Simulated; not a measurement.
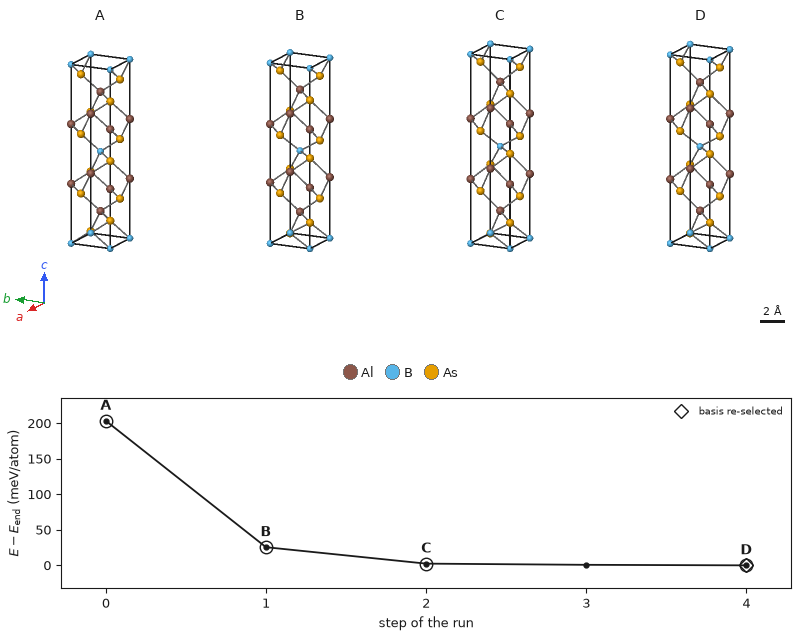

Frames of a relaxation of solid Al₂BAs₃ (a generated structure, set up in I-4m2) (coarse preliminary run), marked on the history of the run. A ball-and-stick model of the conventional cell (2 times the calculation's cell), seen from a free direction. Lengths and directions refer to the drawn axes.

Method: DFT PBE, scalar-relativistic, plane waves, PAW.

Input
```yaml
crystal:
  lattice:
    - [-1.86771618, 1.86771618, 7.92404866]
    - [1.86771618, -1.86771618, 7.92404866]
    - [1.86771618, 1.86771618, -7.92404866]
  atoms:
    - { symbol: Al, position: [0.66666667, 0.66666667, 0.0] }
    - { symbol: Al, position: [0.33333333, 0.33333333, 0.0] }
    - { symbol: B, position: [0.0, 0.0, 0.0] }
    - { symbol: As, position: [0.58333333, 0.08333333, 0.5] }
    - { symbol: As, position: [0.25, 0.75, 0.5] }
    - { symbol: As, position: [0.91666667, 0.41666667, 0.5] }
basis:
  ecutwfc: 420
kpoints:
  mp_grid: { grid: [6, 6, 6] }
hamiltonian:
  xc: pbe
scf:
  occupations: { method: gaussian, width: 0.1 }
  lower_state_search: "off"
output:
  forces: true
  stress: true
  eigenvalues: true
relax:
  adjacent_minimum: "off"
  f_tol: 0.04
  max_steps: 70
  cell: { stress_tol: 0.4 }
```

Command:
```bash
dft run input.yaml --threads 1 --pin off --max-ram 2560MiB --backend cpu --events-out ev --progress --plain --runs-dir out
```

**Describe the path.**

The largest moves relative to the cell, 0.25 Å, are those of As4 and As6. As4 goes along −c. Largest moves by element: As 0.25 Å, Al 0.11 Å. B stays in place. The drawn cell changes as follows: a = b 3.735 → 3.795 Å (+1.6 %), c 15.848 → 16.723 Å (+5.5 %); the volume changes by +8.9 %. Among the contacts that change: Al1–As4 2.287 → 2.440 Å, Al1–As5 2.287 → 2.423 Å, B3–As4 2.287 → 2.213 Å. Bond angles that change, for instance: As4–B3–As4 109.5° → 118.1°, B3–As4–B3 109.5° → 118.1°, Al1–As4–Al1 109.5° → 102.1°. The space group stays I-4m2 (No. 119). Over 3 accepted moves (4 points after the start) the energy falls by 203 meV per atom. Largest force component: 3.5 eV/Å at the start, 0.016 eV/Å at the end. The pressure goes from 11.92 to 0.25 GPa. At 1 point the geometry stayed and the basis and grid were re-selected for the new cell (energy shift of 0.7 meV per atom at most each time). Energy changes below include the shifts from bases selected anew. From step 0 to 1: As atoms move most (0.19 Å), volume +4.3 %, energy −178 meV per atom. From step 1 to 2: As atoms move most (0.06 Å), volume +3.1 %, energy −23.1 meV per atom. From step 2 to 4: volume +1.3 %, energy −2.4 meV per atom.

```csv
step,"E − E(0), meV/atom","largest force component, eV/Å","pressure, GPa","volume, Å³/atom",note
0,0.00,3.5497,11.92,18.428,
1,-177.85,0.6640,4.66,19.218,
2,-200.98,0.1424,1.16,19.819,
3,-202.66,0.0163,0.20,20.070,
4,-203.41,0.0165,0.25,20.070,"same geometry, new basis"
```

The PBE cell relaxation behind this (6 atoms in its input) took 49 s (wall time) on one thread of Intel Xeon Platinum 8259CL (Skylake/Cascade Lake), with a peak memory of 0.43 GiB. The host was shared, and the program was a development build.
